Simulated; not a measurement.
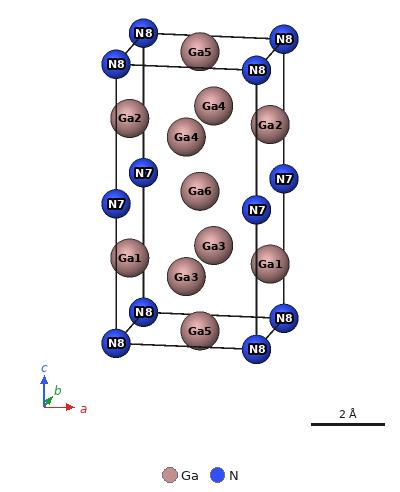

**Figure 1.** The structure (ball-and-stick view of the cell of the calculation, seen slightly off an axis; atoms are numbered from 1 in the order of the input).

Run report: Ga₃N, single-point calculation

- system: Ga₃N (8 atoms in the cell)
- method: DFT PBE, scalar-relativistic, plane waves, PAW, no spin polarisation

The structure was made by swapping elements on the sites of another compound; it need not be a known phase. It belongs to a series of runs on one base structure; here: Cu3Au (L1_2) type (Pm-3m, No. 221); cell x2. Figures and captions count atoms from 1; the log counts them from 0 in places.

## The input
```yaml
crystal:
  lattice:
    - [3.9419581952, 0.0, 0.0]
    - [0.0, 3.9419581952, 0.0]
    - [0.0, 0.0, 7.8839163904]
  atoms:
    - { symbol: Ga, position: [0.0, 0.5, 0.25] }
    - { symbol: Ga, position: [1.0, 0.5, 0.75] }
    - { symbol: Ga, position: [0.5, 0.0, 0.25] }
    - { symbol: Ga, position: [0.5, 0.0, 0.75] }
    - { symbol: Ga, position: [0.5, 0.5, 0.0] }
    - { symbol: Ga, position: [0.5, 0.5, 0.5] }
    - { symbol: "N", position: [0.0, 1.0, 0.5] }
    - { symbol: "N", position: [0.0, 0.0, 1.0] }
basis:
  ecutwfc: 420
kpoints:
  mp_grid: { grid: [6, 6, 4] }
hamiltonian:
  xc: pbe
scf:
  occupations: { method: gaussian, width: 0.1 }
output:
  forces: true
  stress: true
  eigenvalues: true
```

Hardware: 1 thread of Intel Xeon (Sapphire Rapids), 176 GiB of memory available, shared host.

Command:
```bash
dft run input.yaml --threads 1 --pin off --max-ram 2560MiB --backend cpu --events-out ev --progress --plain --runs-dir out
```

## Output
```
Engine: dft, x86_64-unknown-linux-gnu
Pseudopotentials: kind: paw
Pseudopotential: Ga, paw, valence charge 13, recommended cutoff 420 eV (normal), Ga.paw
Pseudopotential: N, paw, valence charge 5, recommended cutoff 420 eV (normal), N.paw
Functional definition: PBE
  parameter kappa = 0.804
  parameter beta = 0.06672455060314922
  exchange = pbe_x(kappa = kappa, mu = beta*pi^2/3)
  correlation = pbe_c(beta = beta)
Crystal: 8 atoms, lattice volume = 122.508 Å³
Basis set: ecut = 420 eV, 2435 PW (Γ), exchange–correlation on 54×54×108 points (8 copies of the dense FFT grid, shifted against one another)
Bands: 53, of which v1, the nominal top of the filled ones, is band 44 counted from 1 (43 counted from 0)
Symmetry: 32 space group operations
Space group: Pm-3m (ITA 221), of the structure as read, at distance tolerance 5.0e-5 Å
k-points: 30 of 144
Non-local potential: Ga, projectors of the file, l = 0: 2, l = 1: 2, l = 2: 3, l = 3: 1
Non-local potential: N, projectors of the file, l = 0: 2, l = 1: 2, l = 2: 1
PAW form: soft (Blöchl's): semilocal exchange-correlation on the pseudo side does not see the compensation charge
PAW one-centre angular grid: Ga, 590 points (default); XC on 64 Gauss nodes
PAW one-centre angular grid: N, 110 points (default); XC on 64 Gauss nodes
Initial density: superposition of atomic densities (neutral atoms: chi_scale 0, normalization atom), corrected by the library's trained network
Initial wavefunctions: pseudopotential atomic-orbital guess
Functional: x = pbe(κ = 0.804, μ = 0.2195149727645171), c = pbe(β = 0.06672455060314922)
SCF iter   1: F=—  HF=-23459.375993 eV  |F-HF|=—  |Δ(HF+E_count)|=         —  Δρ=2.41e-3  dr2=6.20e-3  ethr=1.77e-3  ⟨swp⟩=6.0  Hψ=5319  notcnv=0  defer=4
preconditioner: auto → Kerker (q_TF=auto, 2.582 Å⁻¹)  [metal: Δε(μ)=0.013 eV  Ē_g=14.480 eV  σ=0.100 eV  W_gap=0.08  n_scr=38 (ndim 8)  ℏωp=31.5 eV  f_vac=0.000  D(μ)=5.57/eV (n_scr^D=46)]
SCF iter   2: F=—  HF=-23459.372310 eV  |F-HF|=—  |Δ(HF+E_count)|=   3.68e-3  Δρ=1.88e-3  dr2=2.84e-3  ethr=7.04e-6  ⟨swp⟩=2.0  Hψ=2789  notcnv=0  defer=5
SCF iter   3: F=—  HF=-23459.372317 eV  |F-HF|=—  |Δ(HF+E_count)|=   7.24e-6  Δρ=8.29e-4  dr2=9.57e-4  ethr=3.23e-6  ⟨swp⟩=2.0  Hψ=2438  notcnv=0  defer=5
SCF iter   4: F=—  HF=-23459.372199 eV  |F-HF|=—  |Δ(HF+E_count)|=   1.18e-4  Δρ=3.37e-4  dr2=6.92e-5  ethr=1.09e-6  ⟨swp⟩=2.0  Hψ=1860  notcnv=0  defer=5
SCF iter   5: F=—  HF=-23459.372123 eV  |F-HF|=—  |Δ(HF+E_count)|=   7.62e-5  Δρ=4.98e-5  dr2=4.93e-6  ethr=7.87e-8  ⟨swp⟩=2.0  Hψ=2812  notcnv=0  defer=5
SCF iter   6: F=—  HF=-23459.372121 eV  |F-HF|=—  |Δ(HF+E_count)|=   1.44e-6  Δρ=1.49e-5  dr2=3.10e-7  ethr=5.60e-9  ⟨swp⟩=2.0  Hψ=2839  notcnv=0  defer=5
SCF iter   7: F=—  HF=-23459.372122 eV  |F-HF|=—  |Δ(HF+E_count)|=   1.17e-7  Δρ=1.03e-5  dr2=8.12e-8  ethr=1.14e-10  ⟨swp⟩=7.6  Hψ=6360  notcnv=0
SCF iter   8: F=-23459.372121 eV  HF=-23459.372121 eV  |F-HF|=4.77e-8  |Δ(HF+E_count)|=   6.27e-8  Δρ=6.29e-6  dr2=2.65e-8  ethr=9.23e-11  ⟨swp⟩=4.0  Hψ=5435  notcnv=0
SCF 1 converged in 8 iterations: F = -23459.372121 eV  dr2 = 2.65e-8
  greatest PAW one-centre occupation: 0.995 electrons in one spin orbital (limit 2), on the Ga atom at site 5 (counted from 0), in its partial waves of l = 2
```

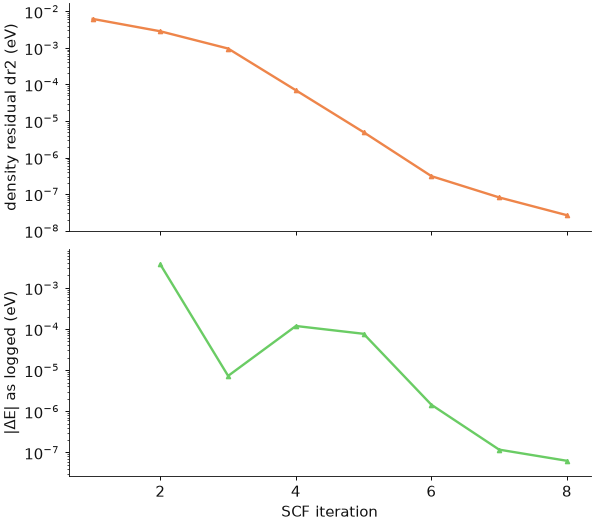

**Figure 2.** Convergence of the self-consistent field: density residual dr2 and size of the energy change against the SCF iteration. The residual falls at every step.

```
SCF converged after 8 iterations
Free energy (F): -23459.372121 eV
Harris-Foulkes:  -23459.372121 eV  (|F-HF|=4.77e-8)
Internal energy: -23459.344388 eV  (E = F + TS)
E sigma→0 (E₀):  -23459.358255 eV
Entropy (-TS):   -0.027733 eV (-3.467 meV/atom)
Fermi energy:    9.836416 eV
--- Per-component energies (eV) ---
  E_band       = -168.947605
  E_kinetic    = 931.129618
  E_local      = -10876.033269  (includes V_loc(G=0)·N_el)
  E_nonlocal   = 2628.249550
  E_hartree    = 5056.247181
  E_xc         = -533.367292
  E_vxc        = -497.128254  (∫ρ·V_xc dr)
  E_paw        = -12164.127221  (= ΣΔE_a)
  E_vpaw       = -2467.681339  (= ΣTr[D̂ρ^β])
  E_aug_tail   = -0.000499  (compensation charges beyond the density's cutoff)
  E_ewald      = -8501.442458
  E_smearing   = -0.027733  (= −TS)
  E_closure    = -0.000000  (closes the sum)
  Σ components = -23459.372121   (vs F -23459.372121, Δ=0.00e0)
--- Forces (eV/Å), atoms counted from 1 ---
  atom   1  Ga     0.00000000     0.00000000     0.00000000
  atom   2  Ga     0.00000000     0.00000000     0.00000000
  atom   3  Ga     0.00000000     0.00000000     0.00000000
  atom   4  Ga     0.00000000     0.00000000     0.00000000
  atom   5  Ga     0.00000000     0.00000000     0.00000000
  atom   6  Ga     0.00000000    -0.00000000     0.00000000
  atom   7  N     -0.00000000    -0.00000000     0.00000000
  atom   8  N      0.00000000     0.00000000    -0.00000000
  max |Σ_I F_I| component: 2.01e-29 eV/Å
--- Stress (GPa, compression-positive) ---
       -0.324153       0.000000       0.000000
        0.000000      -0.324153       0.000000
        0.000000       0.000000       1.008822
  P = ⅓ Tr σ = 0.1202 GPa (1.202 kbar)
--- Band table (eV; the first three rows and the last of 30) ---
  k-point 0: bands = ["-5.3736", "-5.3009", "-5.3005", "-5.3005", "-5.2733", "-5.1906", "-5.1457", "-5.1445", "-5.1109", "-5.0800", "-5.0800", "-5.0236", "-5.0236", "-5.0174", "-5.0062", "-4.9598", "-4.9333", "-4.9324", "-4.9324", "-4.9180", "-4.9180", "-4.8847", "-4.8543", "-4.8519", "-4.8483", "-4.7779", "-4.7302", "-4.7301", "-4.7297", "-4.7297", "-3.9857", "-3.2670", "0.3940", "1.3404", "4.2400", "6.6015", "6.6021", "6.6021", "7.9211", "7.9211", "8.7561", "8.7572", "9.1826", "9.9161", "10.0909", "10.0909", "11.4649", "11.4659", "11.4659", "12.5714", "14.9159", "14.9159", "15.0840"]
  k-point 1: bands = ["-5.3537", "-5.2971", "-5.2828", "-5.2828", "-5.2776", "-5.2292", "-5.1531", "-5.1531", "-5.1412", "-5.1318", "-5.1219", "-5.0455", "-4.9654", "-4.9654", "-4.9648", "-4.9556", "-4.9369", "-4.9346", "-4.9346", "-4.8945", "-4.8945", "-4.8647", "-4.8632", "-4.8539", "-4.8456", "-4.7880", "-4.7539", "-4.7539", "-4.7302", "-4.7301", "-3.9024", "-3.4013", "0.5883", "1.2505", "4.3929", "5.8574", "6.7361", "6.7361", "7.6217", "7.6217", "8.8686", "9.3468", "9.4891", "9.6441", "10.4419", "10.4419", "11.3692", "11.3692", "11.4722", "13.1173", "14.1006", "14.9900", "14.9900"]
  k-point 2: bands = ["-5.2994", "-5.2994", "-5.2877", "-5.2877", "-5.2315", "-5.2315", "-5.2315", "-5.2315", "-5.1329", "-5.1329", "-5.0942", "-5.0942", "-4.9460", "-4.9460", "-4.9418", "-4.9418", "-4.9418", "-4.9418", "-4.9043", "-4.9043", "-4.8536", "-4.8536", "-4.8190", "-4.8190", "-4.8190", "-4.8190", "-4.8163", "-4.8163", "-4.7301", "-4.7301", "-3.6760", "-3.6760", "0.9713", "0.9713", "4.9207", "4.9207", "7.1120", "7.1120", "7.1120", "7.1120", "9.1914", "9.1914", "9.6982", "9.6982", "11.0186", "11.0186", "11.0186", "11.0186", "12.4666", "12.4666", "14.3581", "14.3581", "15.3558"]
  k-point 29: bands = ["-5.2459", "-5.2459", "-5.1860", "-5.1860", "-5.1860", "-5.1860", "-5.1854", "-5.1854", "-5.1036", "-5.1036", "-5.1036", "-5.1036", "-5.0722", "-5.0722", "-4.9521", "-4.9521", "-4.9276", "-4.9276", "-4.9276", "-4.9276", "-4.9254", "-4.9254", "-4.8814", "-4.8814", "-4.8210", "-4.8210", "-4.8209", "-4.8209", "-4.8209", "-4.8209", "-2.6078", "-2.6078", "3.2996", "3.2996", "3.6343", "3.6343", "3.6343", "3.6343", "6.3575", "6.3575", "8.0543", "8.0543", "8.0543", "8.0543", "8.3989", "8.3989", "11.6535", "11.6535", "13.2029", "13.2029", "13.2029", "13.2029", "17.9608"]
```

## Summary

- outcome: converged
- space group (tolerance 0.01 Å): Pm-3m (221)
- electrons treated: 88
- free energy: −23459.3721 eV
- Fermi energy: 9.836 eV
- gap on the k-point mesh: none (metallic)
- pressure: 0.12 GPa
- largest force (length of the vector): under 0.001 eV/Å
- wall time: 10 s
- peak memory: 0.48 GiB
